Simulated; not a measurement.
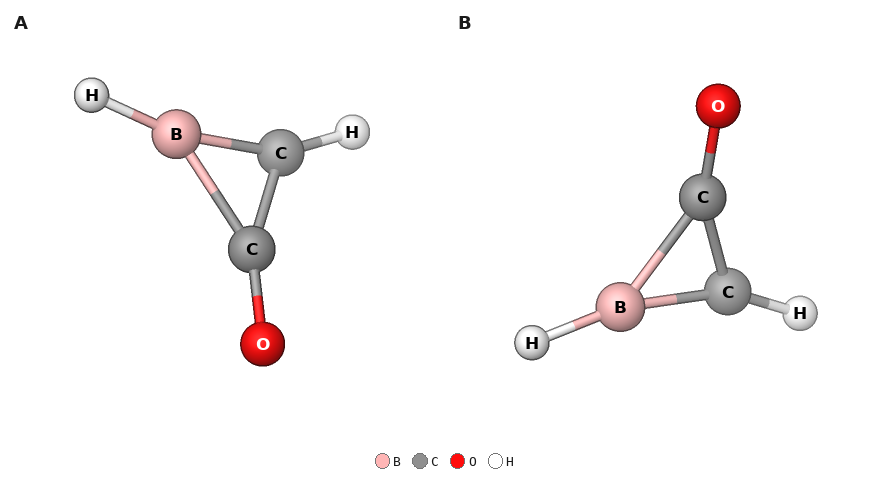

Depth is shown by fading: the farther an atom, the more it takes the colour of the background. Charge 0, doublet. Computed geometry: PBE0-D4/def2-TZVP optimisation. No frequency run is at hand to confirm it as a minimum.

### Can A be turned into B by a rotation alone?

Yes. They are the same structure, C2H2BO, seen from two directions. With point group Cs it is achiral, so its mirror image would be the same too.

The PBE0-D4/def2-TZVP run behind this (6 atoms in its input) took 9 s (wall time) on 2 threads of AMD EPYC 9B45. The host was shared, so the time is rough. The program was a development build.
